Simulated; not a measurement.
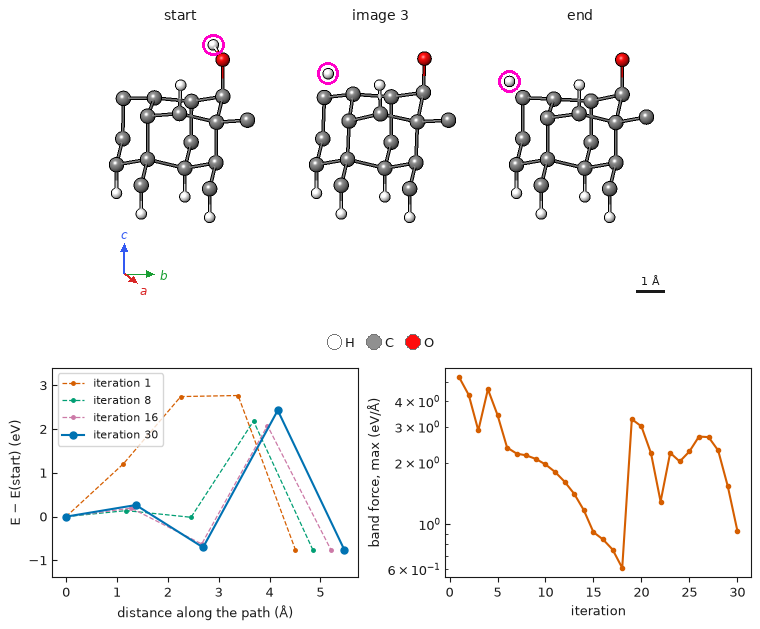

A nudged-elastic-band calculation for H2O on C(111), underside capped with H (23 atoms in the cell). Images are numbered from 0 (start) to 4 (end). The plot follows the band through its iterations. The picture is a ball-and-stick view of the simulation cell, with the vacuum cut short (origin moved), seen slightly off an axis. The moving atom is ringed, with any periodic copies. Bonds to atoms that aren't drawn are left out.

All numbers below come from DFT PBE-D3(BJ), scalar-relativistic, plane waves, PAW. Run with plane-wave cutoff 420 eV; k-point mesh 3 × 3 × 1; Gaussian smearing 0.02 eV; 12 atoms held fixed; 3 movable images; climbing image; force threshold 0.05 eV/Å; iteration limit 30; optimiser FIRE; largest step 1.0 Å.

**Judge this run.**

The result isn't final. The band hadn't converged when the run stopped after 30 iterations. The largest component of the band force went from 5.3 to 0.93 eV/Å. The barrier read from it is provisional: over the last two iterations the highest image moved from 2.35 eV to 2.43 eV. The step length is far from the usual. The first iteration put the highest image at 2.77 eV. Relative to the start the highest point is image 3 at +2.43 eV and the end lies at −0.76 eV, but the profile dips to −0.70 eV at image 2 on the way, so there may be more than one step; on an unconverged band the side maxima are provisional.

Limits of the set-up: the periodic images lie only 5.0 Å apart, so the values are limited by the cell's size.

PAW datasets: the set soft_1.

Cost: the PBE-D3(BJ) path search behind this (23 atoms in its input) lasted 6.1 min of wall time on one thread of Intel Xeon 6975P-C (Granite Rapids), with a peak memory of 0.68 GiB. Launch command: `dft run input.yaml --threads 1 --pin off --max-ram 3072MiB --backend cpu --events-out ev --progress --plain --runs-dir out`. The host was shared, so the time is rough. The program was a development build.
